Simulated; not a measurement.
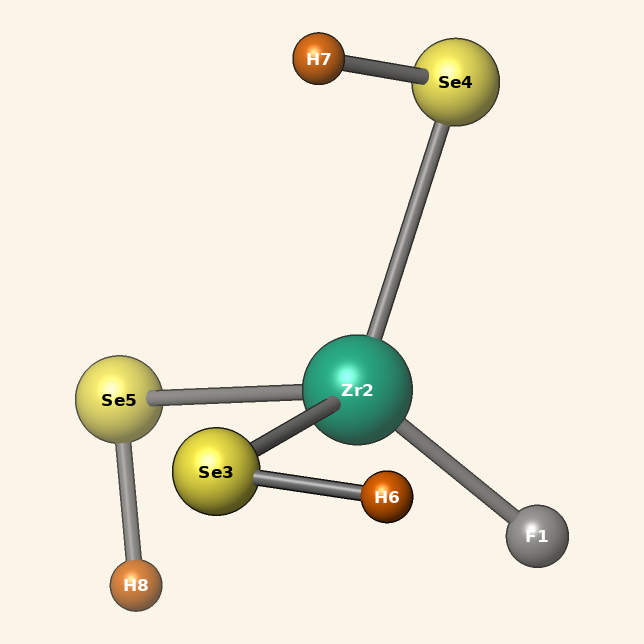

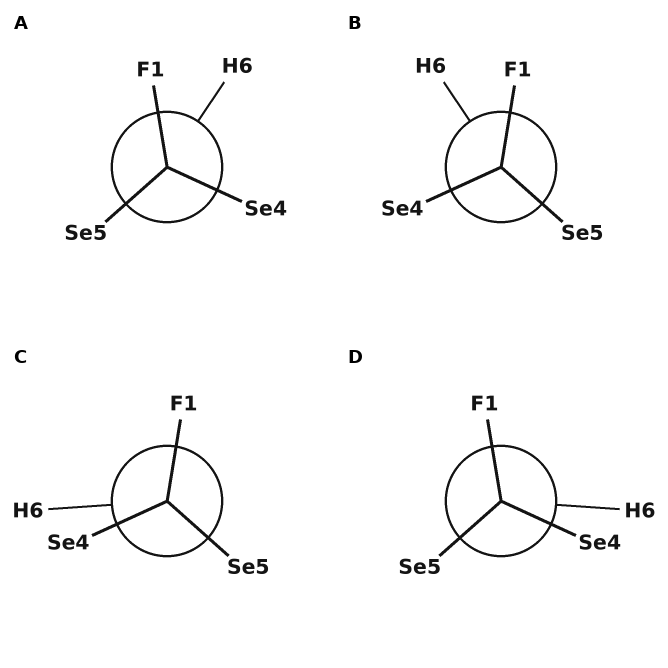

Distant atoms are faded towards the background colour. Bonds that would overlap in a projection are set slightly apart. The species is neutral and a spin singlet. The geometry was computed by an optimisation with PBE0-D4/def2-TZVP.

> Which Newman projection shows the view along Zr2–Se3, with Zr2 in front?

A. The torsion angle Se4–Zr2–Se3–H6 is −81°, about perpendicular.

The PBE0-D4/def2-TZVP relaxation behind this (8 atoms in its input) took 28 s (wall time) on one NVIDIA H100 GPU, with 2 threads of AMD EPYC 7R13. The host and GPU were shared with other jobs. The program was a development build.
